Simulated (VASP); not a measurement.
# From one sheet to two: 1T-TiSe2 monolayer, part 4 of 5

What are the lattice, gap and band positions of 1T-TiSe2 monolayer, and what does a second sheet change?

VASP 6.6.1, plane waves and PAW; the level of theory is named at each step.

So far. Step 11 (A rigid stacking): Energy at zero smearing: -38.24402 eV.

## Step 12: A rigid stacking

Level of this step: PBE with D3(BJ), no spin polarisation; plane waves and PAW (Ti, Se) (VASP).

Input file INCAR:

```
SYSTEM = TiSe2
PREC = Normal
ENCUT = 350
EDIFF = 1E-05
NELM = 120
ISMEAR = 0
SIGMA = 0.03
LREAL = .FALSE.
ALGO = Fast
GGA = PE
IVDW = 12
NBANDS = 22
LASPH = .TRUE.
LORBIT = 11
LWAVE = .FALSE.
LCHARG = .FALSE.
KPAR = 4
IDIPOL = 3
LDIPOL = .TRUE.
DIPOL = 0.5 0.5 0.5
```

Input file POSCAR:

```
TiSe2
1.0
    3.4617157883      0.0000000000      0.0000000000
   -1.7308578941      2.9979338133      0.0000000000
    0.0000000000      0.0000000000     26.3989181816
Ti Se
2 4
Direct
    0.0000000000      0.0000000000      0.3816341800
    0.0000000000      0.0000000000      0.6183658200
    0.3333333300      0.6666666700      0.3219828900
    0.6666666700      0.3333333300      0.4412854700
    0.6666666700      0.3333333300      0.5587145300
    0.3333333300      0.6666666700      0.6780171100
```

Input file KPOINTS:

```
Automatic mesh
0
Gamma
12 12 1
0 0 0
```

PAW data sets: Ti and Se (PBE family, release 64).

Run with:

```sh
$ mpirun -np 4 vasp_std
```

The program printed:

```text
[... set-up lines as in an earlier step ...]
 entering main loop
       N       E                     dE             d eps       ncg     rms          rms(c)
DAV:   1     0.228421732507E+03    0.22842E+03   -0.88983E+03   836   0.830E+02
DAV:   2    -0.550297901573E+01   -0.23392E+03   -0.22531E+03  1168   0.207E+02
DAV:   3    -0.406782291939E+02   -0.35175E+02   -0.34038E+02  1112   0.881E+01
DAV:   4    -0.417637537991E+02   -0.10855E+01   -0.10607E+01  1050   0.176E+01
[...]
RMM:  19    -0.359492375460E+02   -0.37741E-04   -0.84772E-05   938   0.466E-02    0.494E-03
RMM:  20    -0.359492520558E+02   -0.14510E-04   -0.54809E-06   577   0.114E-02    0.235E-03
RMM:  21    -0.359492593751E+02   -0.73194E-05   -0.24540E-06   547   0.846E-03
   1 F= -.38143411E+02 E0= -.38142871E+02  d E =-.108001E-02
```

The job ended after 16 s (4 MPI ranks of Intel Xeon Platinum 8488C (Sapphire Rapids), shared host; peak memory 0.84 GiB).

OUTCAR, selected parts (step 12):

```text
 Edisp (eV)   -2.19415

  Total      -0.07284    -0.07284     0.27690    -0.00000     0.00000     0.00000
  in kB      -0.42596    -0.42596     1.61935    -0.00000     0.00000     0.00000
  external pressure =        0.26 kB  Pullay stress =        0.00 kB

 POSITION                                       TOTAL-FORCE (eV/Angst)
 -----------------------------------------------------------------------------------
      0.00000      0.00000     10.07473        -0.000000     -0.000000      0.218716
      0.00000      0.00000     16.32419        -0.000000     -0.000000     -0.218716
     -0.00000      1.99862      8.50000         0.000000      0.000000     -0.028692
      1.73086      0.99931     11.64946        -0.000000     -0.000000     -0.451127
      1.73086      0.99931     14.74946         0.000000      0.000000      0.451127
     -0.00000      1.99862     17.89892         0.000000      0.000000      0.028692
 -----------------------------------------------------------------------------------
    total drift:                               -0.000000      0.000000     -0.000000

  FREE ENERGIE OF THE ION-ELECTRON SYSTEM (eV)
  ---------------------------------------------------
  free  energy   TOTEN  =       -38.1434112518 eV

  energy  without entropy=      -38.1423312447  energy(sigma->0) =      -38.14287125

[... 2 parts as in an earlier step ...]

[... 1 further part left out ...]
[key lines of the parts left out:]
E-fermi :  -1.2165
```

Energy at zero smearing: -38.14287 eV.

## Step 13: A rigid stacking

INCAR is that of step 12.

Input file POSCAR:

```
TiSe2
1.0
    3.4617157883      0.0000000000      0.0000000000
   -1.7308578941      2.9979338133      0.0000000000
    0.0000000000      0.0000000000     26.3989181816
Ti Se
2 4
Direct
    0.0000000000      0.0000000000      0.3816341800
    0.3333333300      0.6666666700      0.6183658200
    0.3333333300      0.6666666700      0.3219828900
    0.6666666700      0.3333333300      0.4412854700
    0.0000000000      1.0000000000      0.5587145300
    0.6666666700      0.3333333300      0.6780171100
```

KPOINTS is that of step 12.

Run with:

```sh
$ mpirun -np 4 vasp_std
```

The program printed:

```text
[... set-up lines as in an earlier step ...]
 entering main loop
       N       E                     dE             d eps       ncg     rms          rms(c)
DAV:   1     0.227679633548E+03    0.22768E+03   -0.88819E+03   836   0.831E+02
DAV:   2    -0.544148802763E+01   -0.23312E+03   -0.22450E+03  1174   0.208E+02
DAV:   3    -0.406870114642E+02   -0.35246E+02   -0.33964E+02  1126   0.880E+01
DAV:   4    -0.419359334174E+02   -0.12489E+01   -0.12322E+01  1026   0.185E+01
[...]
RMM:  23    -0.360624622658E+02   -0.14972E-04   -0.70521E-07   324   0.442E-03    0.159E-03
RMM:  24    -0.360624731047E+02   -0.10839E-04   -0.64508E-07   328   0.439E-03    0.865E-04
RMM:  25    -0.360624810084E+02   -0.79037E-05   -0.89554E-07   342   0.481E-03
   1 F= -.38259346E+02 E0= -.38258996E+02  d E =-.700487E-03
```

Wall time 18 s (4 MPI ranks); peak memory 0.81 GiB; 58 s of CPU time.

Parts of OUTCAR (step 13):

```text
 Edisp (eV)   -2.19687

  Total      -0.23955    -0.23955    -0.51692    -0.00000     0.00000    -0.00000
  in kB      -1.40088    -1.40088    -3.02295    -0.00000     0.00000    -0.00000
  external pressure =       -1.94 kB  Pullay stress =        0.00 kB

 POSITION                                       TOTAL-FORCE (eV/Angst)
 -----------------------------------------------------------------------------------
      0.00000      0.00000     10.07473         0.000000     -0.000000      0.056159
     -0.00000      1.99862     16.32419         0.000000      0.000000     -0.108931
     -0.00000      1.99862      8.50000        -0.000000      0.000000      0.008622
      1.73086      0.99931     11.64946         0.000000      0.000000      0.009646
      0.00000      0.00000     14.74946         0.000000      0.000000      0.025008
      1.73086      0.99931     17.89892         0.000000      0.000000      0.009495
 -----------------------------------------------------------------------------------
    total drift:                               -0.000008      0.000005     -0.000779

  FREE ENERGIE OF THE ION-ELECTRON SYSTEM (eV)
  ---------------------------------------------------
  free  energy   TOTEN  =       -38.2593464742 eV

  energy  without entropy=      -38.2586459873  energy(sigma->0) =      -38.25899623

[... 2 parts as in an earlier step ...]

[... 1 further part left out ...]
[key lines of the parts left out:]
E-fermi :  -1.2315
```

Energy at zero smearing: -38.25900 eV.

## Step 14: Relaxing the bilayer

The lowest stacking relaxes at the monolayer's lattice.

INCAR: that of step 13 with these lines changed.

```diff
@@ -3,3 +3,3 @@
 ENCUT = 350
-EDIFF = 1E-05
+EDIFF = 1E-06
 NELM = 120
@@ -17,2 +17,8 @@
 KPAR = 4
+IBRION = 2
+NSW = 50
+ISIF = 2
+EDIFFG = -0.015
+POTIM = 0.4
+MAXMIX = 40
 IDIPOL = 3
```

Input file POSCAR:

```
TiSe2
1.0
    3.4617157883      0.0000000000      0.0000000000
   -1.7308578941      2.9979338133      0.0000000000
    0.0000000000      0.0000000000     26.3989181816
Ti Se
2 4
Direct
    0.0000000000      0.0000000000      0.3816341800
    0.0000000000      0.0000000000      0.6183658200
    0.3333333300      0.6666666700      0.3219828900
    0.6666666700      0.3333333300      0.4412854700
    0.3333333300      0.6666666700      0.5587145300
    0.6666666700      0.3333333300      0.6780171100
```

KPOINTS is that of step 13.

Run with:

```sh
$ mpirun -np 4 vasp_std
```

The program printed:

```text
[... set-up lines as in an earlier step ...]
 entering main loop
       N       E                     dE             d eps       ncg     rms          rms(c)
[... 5 cycles as in an earlier step ...]
RMM:   6    -0.386478395374E+02    0.33270E+01   -0.56151E+01   904   0.398E+01    0.957E+00
RMM:   7    -0.369873233537E+02    0.16605E+01   -0.24824E+01   859   0.311E+01    0.109E+01
RMM:   8    -0.361416351647E+02    0.84569E+00   -0.60915E+00   836   0.168E+01    0.422E+00
RMM:   9    -0.361026722720E+02    0.38963E-01   -0.10877E+00   879   0.650E+00    0.197E+00
RMM:  10    -0.360867097331E+02    0.15963E-01   -0.57722E-01   891   0.348E+00    0.800E-01
RMM:  11    -0.360775344860E+02    0.91752E-02   -0.66593E-02   855   0.140E+00    0.259E-01
RMM:  12    -0.360784669856E+02   -0.93250E-03   -0.17764E-02   843   0.511E-01    0.178E-01
RMM:  13    -0.360792491653E+02   -0.78218E-03   -0.39095E-03   869   0.304E-01    0.264E-01
RMM:  14    -0.360786219924E+02    0.62717E-03   -0.23357E-03   846   0.283E-01    0.821E-02
RMM:  15    -0.360786704852E+02   -0.48493E-04   -0.11310E-03   869   0.121E-01    0.174E-02
RMM:  16    -0.360788116648E+02   -0.14118E-03   -0.14055E-04   870   0.603E-02    0.228E-02
RMM:  17    -0.360788949298E+02   -0.83265E-04   -0.90732E-05   846   0.454E-02    0.169E-02
RMM:  18    -0.360789374790E+02   -0.42549E-04   -0.38312E-05   819   0.227E-02    0.952E-03
RMM:  19    -0.360789945103E+02   -0.57031E-04   -0.15155E-05   764   0.164E-02    0.975E-03
RMM:  20    -0.360790001669E+02   -0.56566E-05   -0.72604E-06   730   0.185E-02    0.282E-03
RMM:  21    -0.360790174268E+02   -0.17260E-04   -0.13290E-05   803   0.123E-02    0.611E-03
RMM:  22    -0.360790313405E+02   -0.13914E-04   -0.22989E-06   602   0.943E-03    0.417E-03
RMM:  23    -0.360790372458E+02   -0.59053E-05   -0.19590E-06   550   0.426E-03    0.176E-03
RMM:  24    -0.360790433238E+02   -0.60780E-05   -0.54262E-07   521   0.293E-03    0.120E-03
RMM:  25    -0.360790464602E+02   -0.31365E-05   -0.24167E-07   477   0.221E-03    0.864E-04
RMM:  26    -0.360790475177E+02   -0.10575E-05   -0.15338E-07   409   0.207E-03    0.984E-04
RMM:  27    -0.360790477400E+02   -0.22223E-06   -0.39474E-08   325   0.147E-03
   1 F= -.38276238E+02 E0= -.38275430E+02  d E =-.382762E+02
 curvature:   0.00 expect dE= 0.000E+00 dE for cont linesearch  0.000E+00
 trial: gam= 0.00000 g(F)=  0.116E-02 g(S)=  0.000E+00 ort = 0.000E+00 (trialstep = 0.100E+01)
 search vector abs. value=  0.116E-02
 bond charge predicted
       N       E                     dE             d eps       ncg     rms          rms(c)
DAV:   1    -0.360793520308E+02   -0.30451E-03   -0.31808E-02   860   0.880E-01    0.595E-02
RMM:   2    -0.360793546837E+02   -0.26528E-05   -0.57328E-04   840   0.138E-01    0.419E-02
RMM:   3    -0.360792909568E+02    0.63727E-04   -0.22168E-04   844   0.833E-02    0.289E-02
RMM:   4    -0.360793128322E+02   -0.21875E-04   -0.76989E-05   861   0.489E-02    0.865E-03
RMM:   5    -0.360793124588E+02    0.37342E-06   -0.11285E-05   805   0.207E-02    0.163E-02
RMM:   6    -0.360793131827E+02   -0.72388E-06   -0.25616E-06   608   0.103E-02
   2 F= -.38277105E+02 E0= -.38276294E+02  d E =-.867443E-03
[... from here on, the cycles between the ionic steps are left out ...]
   3 F= -.38277382E+02 E0= -.38276572E+02  d E =-.114466E-02
   4 F= -.38278130E+02 E0= -.38277318E+02  d E =-.747750E-03
   5 F= -.38280310E+02 E0= -.38279494E+02  d E =-.292810E-02
   6 F= -.38284299E+02 E0= -.38283471E+02  d E =-.691685E-02
   7 F= -.38290626E+02 E0= -.38289774E+02  d E =-.132438E-01
   8 F= -.38295085E+02 E0= -.38294182E+02  d E =-.177025E-01
   9 F= -.38295926E+02 E0= -.38295016E+02  d E =-.840809E-03
  10 F= -.38297906E+02 E0= -.38297000E+02  d E =-.282121E-02
  11 F= -.38299436E+02 E0= -.38298663E+02  d E =-.435129E-02
  12 F= -.38299437E+02 E0= -.38298653E+02  d E =-.435179E-02
  13 F= -.38299756E+02 E0= -.38298974E+02  d E =-.319850E-03
  14 F= -.38300379E+02 E0= -.38299599E+02  d E =-.942049E-03
  15 F= -.38300144E+02 E0= -.38299375E+02  d E =-.707397E-03
 curvature:  25.43 expect dE= 0.802E-02 dE for cont linesearch  0.816E-03
 ZBRENT: bracketing found
 ZBRENT: interpolating
 opt :   4.1682  next Energy=   -38.300509 (dE=-0.107E-02)
 bond charge predicted
       N       E                     dE             d eps       ncg     rms          rms(c)
DAV:   1    -0.360300716423E+02    0.57085E-02   -0.55047E-01   836   0.357E+00    0.294E-01
RMM:   2    -0.360315437125E+02   -0.14721E-02   -0.20746E-02   843   0.809E-01    0.722E-02
RMM:   3    -0.360318355013E+02   -0.29179E-03   -0.25199E-03   866   0.306E-01    0.189E-02
RMM:   4    -0.360318742906E+02   -0.38789E-04   -0.38134E-04   891   0.121E-01    0.147E-02
RMM:   5    -0.360318842496E+02   -0.99590E-05   -0.77369E-05   892   0.520E-02    0.104E-02
RMM:   6    -0.360318852055E+02   -0.95593E-06   -0.14357E-05   775   0.220E-02    0.850E-03
RMM:   7    -0.360318850257E+02    0.17986E-06   -0.25336E-06   591   0.999E-03
  16 F= -.38300516E+02 E0= -.38299741E+02  d E =-.107979E-02
 curvature:  -4.06 expect dE=-0.479E-04 dE for cont linesearch -0.647E-09
 trial: gam= 0.12819 g(F)=  0.118E-04 g(S)=  0.000E+00 ort = 0.660E-06 (trialstep = 0.137E+01)
 search vector abs. value=  0.569E-04
 reached required accuracy - stopping structural energy minimisation
```

The job ended after 1.7 min (4 MPI ranks; peak memory 0.9 GiB).

Parts of OUTCAR (step 14):

```text
   NELECT =      32.0000    total number of electrons

 Edisp (eV)   -2.26436

 E-fermi :  -1.2226

 k-point     1 :       0.0000    0.0000    0.0000
  band No.  band energies     occupation
    ...
      8      -3.3141      2.00000
      9      -3.3141      2.00000
     10      -3.2746      2.00000
     11      -3.2746      2.00000
     12      -1.9303      2.00000
     13      -0.7055      0.00000
     14      -0.7055      0.00000
     15      -0.6960      0.00000
     16      -0.6960      0.00000
     17      -0.6408      0.00000
    ...

 Edisp (eV)   -2.26863

  Total       0.17209     0.17209     0.01746     0.00000     0.00000    -0.00000
  in kB       1.00638     1.00638     0.10213     0.00000     0.00000    -0.00000
  external pressure =        0.70 kB  Pullay stress =        0.00 kB

 POSITION                                       TOTAL-FORCE (eV/Angst)
 -----------------------------------------------------------------------------------
      0.00000      0.00000     10.24446         0.000000      0.000000     -0.007692
      0.00000      0.00000     16.15446         0.000000      0.000000      0.007692
     -0.00000      1.99862      8.66719         0.000000      0.000000     -0.004298
      1.73086      0.99931     11.80105        -0.000000     -0.000000      0.008685
     -0.00000      1.99862     14.59787        -0.000000      0.000000     -0.008685
      1.73086      0.99931     17.73173        -0.000000      0.000000      0.004298
 -----------------------------------------------------------------------------------
    total drift:                               -0.000000      0.000000     -0.000000

  FREE ENERGIE OF THE ION-ELECTRON SYSTEM (eV)
  ---------------------------------------------------
  free  energy   TOTEN  =       -38.3005164207 eV

  energy  without entropy=      -38.2989654969  energy(sigma->0) =      -38.29974096

 vacuum level on the upper side and lower side of the slab         3.899         3.899

[... 10 parts as in an earlier step ...]

[... 9 further parts left out ...]
```

The steps of the relaxation:

```
step  energy less that of the first step (eV)  largest force (eV/Å)
   1                                   0.0000                0.1224
   2                                  -0.0009                0.0595
   3                                  -0.0011                0.0648
   4                                  -0.0019                0.0650
   5                                  -0.0041                0.0708
   6                                  -0.0081                0.0836
   7                                  -0.0144                0.1057
   8                                  -0.0188                0.1670
   9                                  -0.0197                0.1557
  10                                  -0.0217                0.1251
  11                                  -0.0232                0.0661
  12                                  -0.0232                0.0676
  13                                  -0.0235                0.0556
  14                                  -0.0241                0.0183
  15                                  -0.0239                0.0541
  16                                  -0.0243                0.0087
```

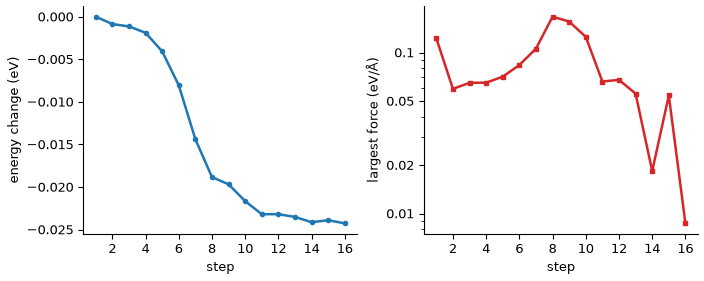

Energy and largest force along the relaxation.

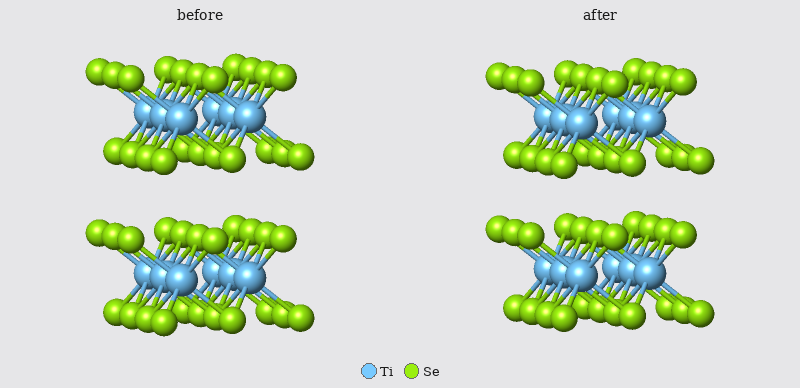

The structure before and after the relaxation, drawn at the same scale.

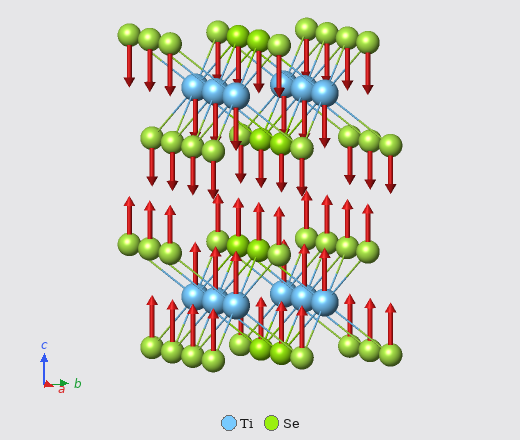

Displacements in the relaxation, exaggerated; the longest in the cell stands for 0.17 Å. 2×1×1 cells are drawn. Some periodic images of atoms are drawn too.

The atoms that moved most (Å):

```
atom     dx     dy      dz  length
 Ti1  0.000  0.000   0.170   0.170
 Ti2  0.000  0.000  -0.170   0.170
 Se3  0.000  0.000   0.167   0.167
 Se6  0.000  0.000  -0.167   0.167
 Se5  0.000  0.000  -0.152   0.152
 Se4  0.000  0.000   0.152   0.152
```

The relaxed structure:

```
Ti Se
1.0
     3.46172    0.00000    0.00000
    -1.73086    2.99793    0.00000
     0.00000    0.00000   26.39892
Ti Se
2 4
Direct
  0.00000 0.00000 0.38806
  0.00000 0.00000 0.61194
  0.33333 0.66667 0.32832
  0.66667 0.33333 0.44703
  0.33333 0.66667 0.55297
  0.66667 0.33333 0.67168
```

This step gave:

```yaml
electronic_cycles: 149
free_energy_toten: -38.30 eV
energy_at_zero_smearing: -38.30 eV
fermi_energy: -1.223 eV
dipole_moment: 0, 0, 0 e·Å
```

The run ended after 16 ionic steps, 0.024 eV below its first step, once the forces on the free atoms met EDIFFG = -0.015.

[end of part 4 of 5]

[Lines on the potential files, build, host, timing and source positions are cut from VASP's logs without a mark.]

[Logs are printed without paths, hosts, clocks, repeated set-up lines and the standing remarks that a program may print on its own settings, such as how far it seeks lower states.]

[Hosts, paths, dates, database ids (printed as entryN), source tags and the programs' standing remarks are cut or masked in the printed files.]

[Runs that stopped without an error message from VASP are left out.]

[In band tables of VASP the shares of atoms and orbitals are scaled to a sum of 1 inside the atoms' spheres.]
